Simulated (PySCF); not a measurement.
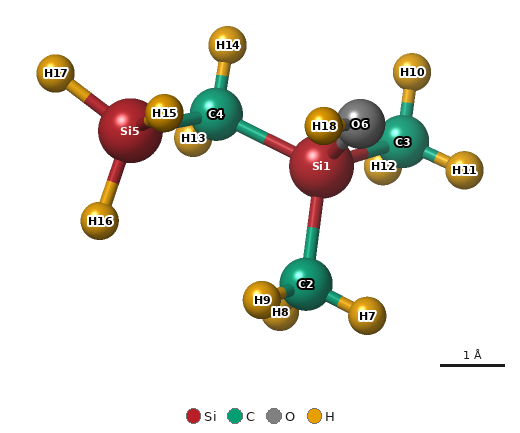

The structure as given in the input (ball-and-stick view, seen at a tilt; atoms are numbered from 1 in the order of the input). Bond lengths as drawn: C–H 1.10 Å, C–Si 1.87 to 1.89 Å, H–O 0.96 Å, H–Si 1.50 Å and O–Si 1.68 Å.

**C3H12OSi2: excited-state calculation**

The run: excited-state calculation of C3H12OSi2, SMILES C[Si](C)(O)C[SiH3]. Method and program: TDDFT CAM-B3LYP/def2-SVPD, vertical, gas phase, core orbitals frozen in the response (PySCF 2.14.0).

The geometry comes from this level: PBE0-D3(BJ)/def2-SVP.

**Input file**
```
{"job": {"kind": "uv", "xc": "CAM-B3LYP", "basis": "def2-SVPD", "nstates": 6, "ntriplets": 2, "ip": true}, "charge": 0, "multiplicity": 1}
Si    -0.701101     0.054879     0.135511
C     -0.481760     1.575821    -0.940415
C     -2.241943    -0.884472    -0.337218
C      0.824402    -1.045495    -0.009225
Si     2.435584    -0.234998     0.505522
O     -0.924561     0.482331     1.741522
H     -1.375715     2.217104    -0.890826
H     -0.324360     1.293965    -1.994222
H      0.383940     2.181529    -0.627648
H     -2.371413    -1.767669     0.307043
H     -3.133984    -0.249130    -0.222537
H     -2.196731    -1.224753    -1.383541
H      0.925910    -1.400764    -1.049746
H      0.661114    -1.937381     0.620780
H      2.264649     0.462292     1.823737
H      2.855983     0.798602    -0.490950
H      3.550463    -1.220422     0.656392
H     -0.179591     0.905863     2.177678
```

The first line tells a small driver script what to run in PySCF; the rest is the geometry in Å.

Hardware: 1 CPU thread, shared host.

Launch command:
```bash
OMP_NUM_THREADS=1 python <driver script> task.json out
```

**What the program printed**
```
coarse grid: 15032 points
cycle   1  E = -775.1933517633  dE =  2.231e-01  |g| = 7.501e-01  |ddm| = 5.319e+00
cycle   2  E = -775.1443748906  dE =  4.898e-02  |g| = 9.354e-01  |ddm| = 1.850e+00
cycle   3  E = -775.3094761951  dE = -1.651e-01  |g| = 9.724e-02  |ddm| = 9.627e-01
cycle   4  E = -775.3113177474  dE = -1.842e-03  |g| = 3.236e-02  |ddm| = 1.638e-01
cycle   5  E = -775.3115866256  dE = -2.689e-04  |g| = 4.404e-03  |ddm| = 4.827e-02
cycle   6  E = -775.3115916717  dE = -5.046e-06  |g| = 1.499e-03  |ddm| = 1.151e-02
final grid: 133152 points
cycle   7  E = -775.4263493737  dE = -2.881e-05  |g| = 3.261e-03  |ddm| = 7.044e-02
cycle   8  E = -775.4263497315  dE = -3.578e-07  |g| = 3.155e-03  |ddm| = 1.074e-02
cycle   9  E = -775.4263523151  dE = -2.584e-06  |g| = 2.920e-04  |ddm| = 3.921e-03
cycle  10  E = -775.4263523277  dE = -1.264e-08  |g| = 2.026e-04  |ddm| = 5.835e-04
cycle  11  E = -775.4263523358  dE = -8.094e-09  |g| = 2.908e-05  |ddm| = 2.426e-04
cycle  12  E = -775.4263523360  dE = -2.124e-10  |g| = 8.713e-06  |ddm| = 5.613e-05
```

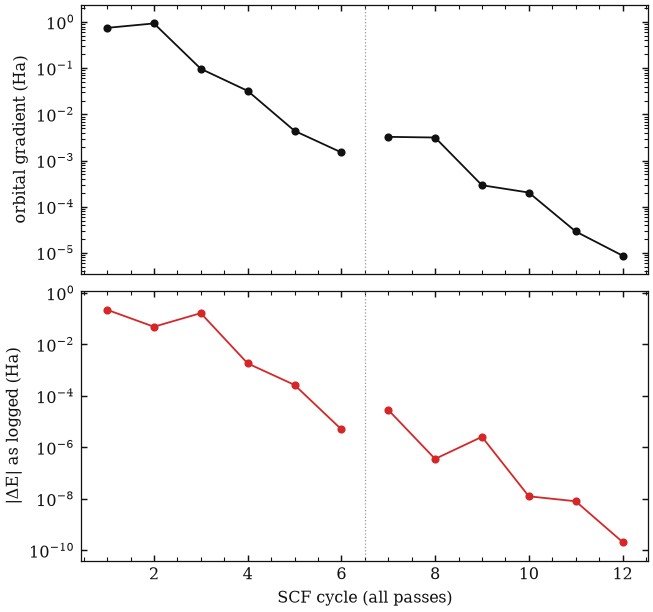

Convergence of the self-consistent field: orbital gradient and size of the energy change against the SCF cycle. The dotted line marks the change from a coarse to the final integration grid. The first 6 cycles use a coarse grid, the final grid takes over at cycle 7, and the field converges after 12 cycles in all.

```
converged SCF energy = -775.4263523360

Static polarisability (au): isotropic 93.417, principal 83.907 89.557 106.787

Singlet excitations
state   eV       nm        f      main configurations
  1   7.3435    168.8   0.02921   H->L 0.84
  2   7.7491    160.0   0.04595   H-1->L 0.80
  3   8.0697    153.6   0.01827   H->L+1 0.34, H->L+2 0.30
  4   8.3620    148.3   0.10960   H-1->L+1 0.45, H-1->L+3 0.12, H-1->L+2 0.12
  5   8.4883    146.1   0.01032   H->L+3 0.26, H->L+2 0.16, H->L+4 0.16
  6   8.5028    145.8   0.01465   H->L+3 0.24, H-2->L 0.15, H->L+1 0.09

Triplet excitations (Tamm-Dancoff, eV): 7.0877 7.5091
Vertical ionisation energy (delta-SCF) = 10.1547 eV
```

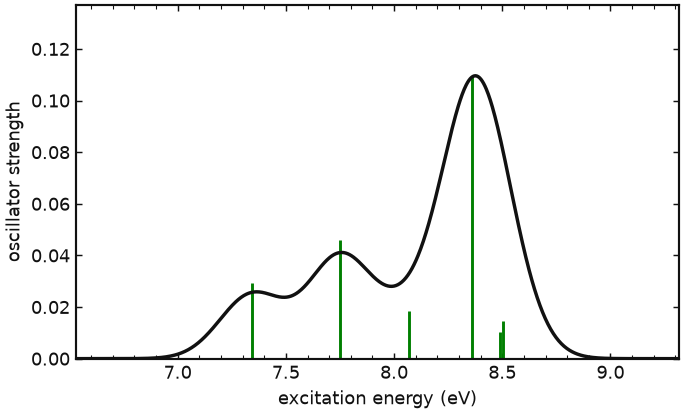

Computed excitations as sticks (degenerate states added up, dark ones marked on the axis), with a Gaussian envelope of 0.35 eV full width at half maximum, scaled to the tallest. Of the 6 states the lowest lies at 7.34 eV (f = 0.029); the strongest line is at 8.36 eV, or 148 nm (f = 0.110).

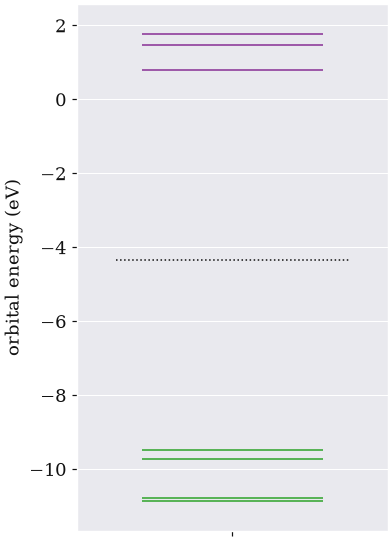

Orbital energies near the frontier; the dotted line parts filled from empty levels, and levels within 0.02 eV of each other stand side by side. Highest filled −9.50 eV, lowest empty 0.78 eV, 10.28 eV apart.

**Key numbers**

```csv
quantity,value
outcome,converged
total energy,−775.426352 hartree
HOMO,−9.50 eV
LUMO,0.78 eV
dipole moment,1.17 D
mean polarisability,93.42 a.u.
vertical ionisation energy,10.15 eV
lowest singlet excitation,7.34 eV
wall time,3.3 min
peak memory,1.2 GiB
```

Hardware used: one thread of Arm Neoverse V1. The machine was shared with other jobs.
